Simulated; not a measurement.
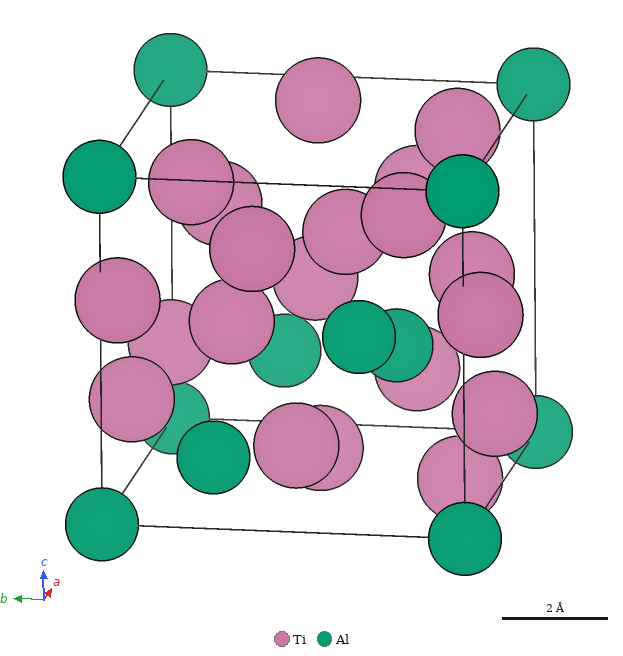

Drawn in the spheres-only manner and seen from a general direction. Atoms at the boundary of the simulation cell (the box) are drawn once for each face, edge or corner they touch.

Ti4Al, a = 7.40 Å, b = 7.09 Å, c = 7.03 Å, α = 90.81°, β = 92.14°, γ = 89.83°.

Method used: DFT PBE, scalar-relativistic, plane waves, PAW. It ran with an energy cutoff of 420 eV, Brillouin-zone sampling on a 3×3×3 mesh, Fermi-Dirac smearing of 0.16 eV, no spin polarisation.

### Metal or not?

No gap: in this calculation bands cross the Fermi level.

### Give the pressure and its sign.

The computed pressure is -1.2 GPa (stretched: it would shrink). The stress isn't hydrostatic: its largest component is 4.5 GPa in size.

It goes back to a structure type filled with these elements by a generator (whether the compound takes this form wasn't checked). Earlier steps of the study may have refined or changed the cell and positions. It was run through an electronic-structure code as a DFT input.

At this level of theory the cell isn't at rest (force components up to 2.3 eV/Å), so its distances can differ from those at equilibrium, the more so the softer the solid.

Run time: the PBE single point behind this (20 atoms in its input) took 69 s (wall time) on 2 threads of Intel Xeon at 2.7 GHz, with a peak memory of 1.1 GiB. The command was `dft run input.yaml --threads 2 --pin off --max-ram 5120MiB --backend cpu --events-out ev --progress --plain --runs-dir out`. The host was shared with other jobs. The program was a development build.
